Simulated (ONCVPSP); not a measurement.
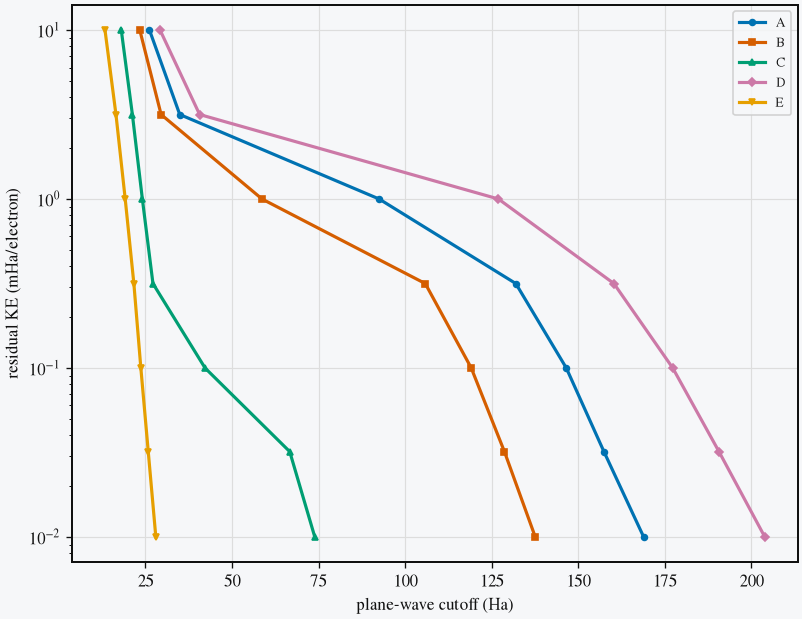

The residual kinetic energy of the d (empty) wave for 5 variants of one potential.

Base settings:

Input of ONCVPSP 4.0.1:

```
# ATOM AND REFERENCE CONFIGURATION
# atsym  z   nc   nv     iexc    psfile
  Cl 17.00    3    2  -118130      upf
#
#   n    l    f
    1    0    2.00
    2    0    2.00
    2    1    6.00
    3    0    1.50
    3    1    5.50
#
# PSEUDOPOTENTIAL AND OPTIMIZATION
# lmax
    2
#
#   l,   rc,      ep,       ncon, nbas, qcut
    0    1.10    0.00    4    7    6.10
    1    1.25    0.00    4    9    5.30
    2    1.25    0.42    4    7    7.40
#
# LOCAL POTENTIAL
# lloc, lpopt,  rc(5),   dvloc0
    4    5    0.80    4.00
#
# VANDERBILT-KLEINMAN-BYLANDER PROJECTORs
# l, nproj, debl
    0    2    3.00
    1    2    3.30
    2    2    3.40
#
# MODEL CORE CHARGE
# icmod, fcfact, rcfact
    1    0.60    0.00
#
# LOG DERIVATIVE ANALYSIS
# epsh1, epsh2, depsh
   -2.00    5.00    0.02
#
# OUTPUT GRID
# rlmax, drl
    6.00    0.01
#
# TEST CONFIGURATIONS
# ncnf
    4
# nvcnf
#   n    l    f
    2
    3    0    2.00
    3    1    5.00
#
    2
    3    0    2.00
    3    1    4.00
#
    2
    3    0    2.00
    3    1    3.00
#
    2
    3    0    2.00
    3    1    4.50
#
```

Run as:
```bash
oncvpsp.x < Cl.dat > Cl.out
```

Functional and relativity: Wu-Cohen, scalar-relativistic.

**The variants differ in the radius of the d channel: 0.96 bohr, 1.06 bohr, 1.16 bohr, 1.52 bohr, 1.74 bohr. Which curve belongs to which value?**

A: 1.06 bohr; B: 1.16 bohr; C: 1.52 bohr; D: 0.96 bohr; E: 1.74 bohr.

**What did the other tests of these runs give?**

A: loose cutoff 24 Ha; bound ghosts flagged s; largest test error +10 meV. B: loose cutoff 24 Ha; bound ghosts flagged s; largest test error +10 meV. C: loose cutoff 24 Ha; bound ghosts flagged s; largest test error +10 meV. D: loose cutoff 24 Ha; bound ghosts flagged s; largest test error +10 meV. E: loose cutoff 24 Ha; bound ghosts flagged s; largest test error +10 meV. The loose cutoff is the first of the cutoffs at which the residual kinetic energy of the hardest occupied pseudo-wave falls to 1 and 0.1 mHa per electron.

Time and hardware: 6 timed runs behind this took 7.2 to 12 s of wall time each (median 10 s), on one thread (processor not recorded).
